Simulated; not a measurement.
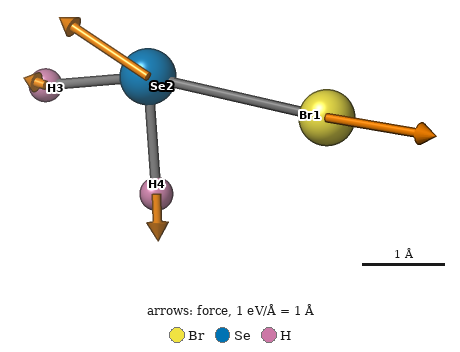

Starting geometry of H2SeBr (charge −1) (coarse preliminary run) with the computed forces as orange arrows. A ball-and-stick model, seen at a tilt.

All numbers below come from RKS PBE-D4/def2-SVPD.

The input:
```yaml
crystal:
  periodic: [false, false, false]
  atoms:
    - {symbol: Br, position_ang: [-0.412400, -0.692900, -2.226700]}
    - {symbol: Se, position_ang: [0.213900, 0.538000, 0.085000]}
    - {symbol: H, position_ang: [0.448000, 0.903400, 1.575800]}
    - {symbol: H, position_ang: [-0.249500, -0.748600, 0.565900]}
basis:
  gaussian: {orbitals: def2-SVPD}
total_charge: -1
hamiltonian: {xc: pbe, dispersion: d4}
relax: {f_tol: 0.03, max_steps: 250}
```

Command:
```bash
dft run in.yaml --threads 2 --pin off --events-out ev --progress --plain --max-ram 5222MiB
```

Q: What follows when this structure is relaxed?

A: It isn't relaxed: the largest force vector, on Br1, is 1.65 eV/Å. The atoms end up moving mostly along the starting forces (cosine between the two patterns 0.87). The largest move after the best rigid fit is that of Br1, 0.38 Å. Largest moves by element: Br 0.38 Å, Se 0.23 Å, H 0.17 Å. Near-neighbour distances that change, for instance: Br1–Se2 2.693 → 3.302 Å, Se2–H3 1.553 → 1.519 Å, Se2–H4 1.450 → 1.478 Å. Among the angles between lasting bonds that change: H3–Se2–H4 86.5° → 91.2°. The energy falls by 32.9 kJ/mol in 6 accepted moves (7 points after the start). Largest force component: 1.5 eV/Å at the start, 0.0037 eV/Å at the end. The line search rejected the trial step at point 3 of the run, counted from 0. The run took about 21 core-seconds on a shared host.
